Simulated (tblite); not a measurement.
# IPEA1-xTB run of CH6AlGa (SMILES [AlH2][CH2][GaH2])

Aim: the energy change on altering one bond length of CH6AlGa at IPEA1-xTB, from 2 runs. Input form: a Python script.

The calculation is run with tblite 0.8.0.

21 further runs of the same task are left out: 21 set aside as unsound or not needed.

**1. The molecule**

CH6AlGa: 9 atoms, total charge 0, spin state singlet. SMILES: `[AlH2][CH2][GaH2]`. Geometry: a GFN2-xTB relaxation, a rough one for these elements and not checked as a minimum.

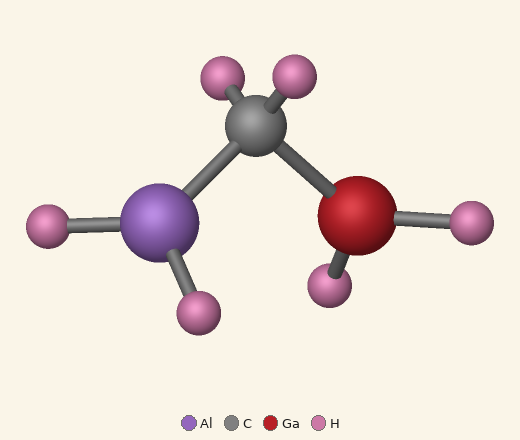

Viewed from a chosen angle; aluminium purple, carbon grey, gallium red, hydrogen pink.

**2. Energy and gradient at IPEA1-xTB**

run.py reads:

```python
import json
import numpy as np
from tblite.interface import Calculator
from tblite.interface import symbols_to_numbers

geometry = """
Al    -0.468920    -0.346870     1.514500
C     -0.735780    -0.426700    -0.443240
Ga     0.860160     0.634430    -1.128710
H     -0.301320    -1.576750     2.434560
H     -0.191550     1.037700     2.185110
H     -1.658040     0.006280    -0.863660
H     -0.648910    -1.458260    -0.828250
H      2.356330     0.165560    -0.879990
H      0.788020     1.964610    -1.990320
"""
lines = [l.split() for l in geometry.strip().splitlines()]
symbols = [l[0] for l in lines]
numbers = np.array(symbols_to_numbers(symbols))
positions = np.array([l[1:4] for l in lines], float) / 0.5291772

tb = Calculator("IPEA1-xTB", numbers, positions, charge=0, uhf=0)
tb.set("accuracy", 0.1)
tb.add("spin-polarization", 1.0)
sp = tb.singlepoint()

print(f"E(total): {sp.get('energy'):.8f} Eh")
eps = np.atleast_2d(sp.get("orbital-energies")) * 27.211386
occ = np.atleast_2d(sp.get("orbital-occupations"))
filled = occ.sum(axis=0) if eps.shape[0] == 1 else occ[0]
homo = np.nonzero(filled > 0.5)[0].max()
print(f"HOMO {eps[0, homo]:.4f} eV")
if homo + 1 < eps.shape[1]:
    print(f"LUMO {eps[0, homo + 1]:.4f} eV, gap {eps[0, homo + 1] - eps[0, homo]:.4f} eV")
mu = sp.get("dipole") * 2.541746
print(f"|mu|: {np.linalg.norm(mu):.4f} D, components " + " ".join(f"{c:.4f}" for c in mu))
q = sp.get("charges")
g = sp.get("gradient")
print("atom     charge      dE/dx        dE/dy        dE/dz   (Eh/bohr)")
for i, s in enumerate(symbols):
    print(f"{s:<2}{i + 1:<3} {q[i]:9.4f} {g[i, 0]:12.7f} {g[i, 1]:12.7f} {g[i, 2]:12.7f}")
print(f"gradient norm {np.linalg.norm(g):.6f} Eh/bohr")
out = {k: np.asarray(sp.get(k)).tolist() for k in ("energy", "gradient", "charges", "dipole", "orbital-energies", "orbital-occupations")}
out.update(symbols=symbols, positions=(positions * 0.529177210903).tolist())
json.dump(out, open("results.json", "w"))
```

The run is started by

```
$ python run.py
```

The log of the run:

```text
------------------------------------------------------------
  cycle        total energy    energy error   density error
------------------------------------------------------------
      1     -8.398556992487  -8.4900000E+00   3.1950692E-01
      2     -8.419939297044  -2.1382305E-02   1.5625166E-01
      3     -8.367928547537   5.2010750E-02   1.5095101E-01
      4     -8.472533996062  -1.0460545E-01   1.5378175E-02
      5     -8.473779740777  -1.2457447E-03   3.3276314E-03
      6     -8.473852047103  -7.2306326E-05   9.8675120E-04
      7     -8.473853661207  -1.6141044E-06   3.0256390E-04
      8     -8.473853691441  -3.0233791E-08   1.3002696E-04
      9     -8.473853837865  -1.4642414E-07   2.0675083E-06
     10     -8.473853837862   3.7783110E-12   1.3792672E-06
------------------------------------------------------------

 total:                                   0.017 sec
E(total): -8.47385384 Eh
HOMO -11.4801 eV
LUMO -6.9017 eV, gap 4.5784 eV
|mu|: 1.7621 D, components -1.4257 -0.9396 -0.4353
atom     charge      dE/dx        dE/dy        dE/dz   (Eh/bohr)
Al1      0.2902   -0.0023309   -0.0044473   -0.0079635
C 2     -0.1374   -0.0019466   -0.0017129    0.0025153
Ga3      0.0966   -0.0185852   -0.0083442    0.0124133
H 4     -0.0982    0.0003932   -0.0050215    0.0036390
H 5     -0.1139    0.0032311    0.0072157    0.0006017
H 6      0.0439    0.0026693    0.0038920   -0.0013600
H 7      0.0466    0.0046567    0.0021615   -0.0009309
H 8     -0.0649    0.0108591   -0.0023590    0.0008478
H 9     -0.0630    0.0010533    0.0086157   -0.0097628
gradient norm 0.033444 Eh/bohr
```

It took 0.34 s on 1 thread of Intel Xeon at 2.50GHz (Skylake/Cascade Lake), shared host.

**3. The distorted shape**

job.py reads:

```python
import json
import numpy as np
from tblite.interface import Calculator

symbols = ["Al", "C", "Ga", "H", "H", "H", "H", "H", "H"]
numbers = np.array([13, 6, 31, 1, 1, 1, 1, 1, 1])
positions = np.array([
    [-0.510523, -0.554543, 1.413914],
    [-0.777383, -0.634373, -0.543826],
    [0.818557, 0.426757, -1.229296],
    [-0.342923, -1.784423, 2.333974],
    [-0.191550, 1.037700, 2.185110],
    [-1.699643, -0.201393, -0.964246],
    [-0.690513, -1.665933, -0.928836],
    [2.314727, -0.042113, -0.980576],
    [0.746417, 1.756937, -2.090906],
]) / 0.52917721  # angstrom to bohr

tb = Calculator("IPEA1-xTB", numbers, positions, charge=0, uhf=0)
tb.set("accuracy", 0.1)
tb.add("spin-polarization", 1.0)
res = tb.singlepoint()

print(f"E(total): {res.get('energy') * 27.211386:.8f} eV")
eps = np.atleast_2d(res.get("orbital-energies")) * 27.211386
occ = np.atleast_2d(res.get("orbital-occupations"))
filled = occ.sum(axis=0) if eps.shape[0] == 1 else occ[0]
homo = np.nonzero(filled > 0.5)[0].max()
print(f"HOMO {eps[0, homo]:.4f} eV")
if homo + 1 < eps.shape[1]:
    print(f"LUMO {eps[0, homo + 1]:.4f} eV, gap {eps[0, homo + 1] - eps[0, homo]:.4f} eV")
mu = res.get("dipole") * 2.541746
print(f"dipole: {np.linalg.norm(mu):.4f} D, components " + " ".join(f"{c:.4f}" for c in mu))
q = res.get("charges")
g = res.get("gradient")
print("atom     charge      dE/dx        dE/dy        dE/dz   (Eh/bohr)")
for i, s in enumerate(symbols):
    print(f"{s:<2}{i + 1:<3} {q[i]:9.4f} {g[i, 0]:12.7f} {g[i, 1]:12.7f} {g[i, 2]:12.7f}")
print(f"gradient norm {np.linalg.norm(g):.6f} Eh/bohr")
out = {k: np.asarray(res.get(k)).tolist() for k in ("energy", "gradient", "charges", "dipole", "orbital-energies", "orbital-occupations")}
out.update(symbols=symbols, positions=(positions * 0.529177210903).tolist())
json.dump(out, open("results.json", "w"))
```

The run is started by

```
$ python job.py
```

The log of the run:

```text
------------------------------------------------------------
  cycle        total energy    energy error   density error
------------------------------------------------------------
      1     -8.389776498405  -8.4765383E+00   3.1642495E-01
      2     -8.410206791846  -2.0430293E-02   1.5338701E-01
      3     -8.349903044818   6.0303747E-02   1.5243666E-01
      4     -8.461218326123  -1.1131528E-01   1.5769148E-02
      5     -8.462424961388  -1.2066353E-03   3.1053311E-03
      6     -8.462487083722  -6.2122334E-05   9.6160919E-04
      7     -8.462488216935  -1.1332134E-06   3.2535791E-04
      8     -8.462488246454  -2.9518349E-08   1.1326011E-04
      9     -8.462488358380  -1.1192637E-07   2.1419438E-06
     10     -8.462488358381  -1.0320633E-12   1.2236002E-06
------------------------------------------------------------

 total:                                   0.024 sec
E(total): -230.27603724 eV
HOMO -11.5383 eV
LUMO -6.9091 eV, gap 4.6292 eV
dipole: 2.5350 D, components -1.5595 -1.7850 -0.8988
atom     charge      dE/dx        dE/dy        dE/dz   (Eh/bohr)
Al1      0.2869   -0.0064224   -0.0266073   -0.0179858
C 2     -0.1329   -0.0017274   -0.0045196    0.0035844
Ga3      0.0939   -0.0192797   -0.0091691    0.0119515
H 4     -0.0891   -0.0001235   -0.0080907    0.0022386
H 5     -0.1256    0.0081367    0.0354423    0.0145963
H 6      0.0446    0.0024251    0.0039170   -0.0021261
H 7      0.0501    0.0045448    0.0023455   -0.0031706
H 8     -0.0650    0.0111455   -0.0021920    0.0007697
H 9     -0.0630    0.0013008    0.0088739   -0.0098580
gradient norm 0.060685 Eh/bohr
```

Wall time 0.57 s (1 thread of Intel Xeon at 2.50GHz (Skylake/Cascade Lake), shared host).

**4. Results**

At IPEA1-xTB:

| quantity | value |
| --- | --- |
| first shape: total energy | -8.47385 Eh |
| first shape: dipole moment | 1.76 D |
| first shape: HOMO energy | -11.48 eV |
| first shape: LUMO energy | -6.90 eV |
| first shape: HOMO–LUMO gap | 4.58 eV |
| first shape: largest force on an atom | 1.227 eV/Å |
| distorted shape: total energy | -8.46249 Eh |
| distorted shape: dipole moment | 2.53 D |
| distorted shape: HOMO energy | -11.54 eV |
| distorted shape: LUMO energy | -6.91 eV |
| distorted shape: HOMO–LUMO gap | 4.63 eV |
| distorted shape: largest force on an atom | 2.015 eV/Å |
| energy change with the Al1–H5 bond stretched from 1.563 to 1.798 Å | 0.309 eV |

What this shows: With the Al1–H5 bond stretched from 1.563 to 1.798 Å the energy rises by 0.31 eV (29.8 kJ/mol). The first shape isn't relaxed at this level, so the change isn't measured from a minimum. The largest force (first shape) is 1.23 eV/Å: the shape isn't a stationary point for this species at this level.
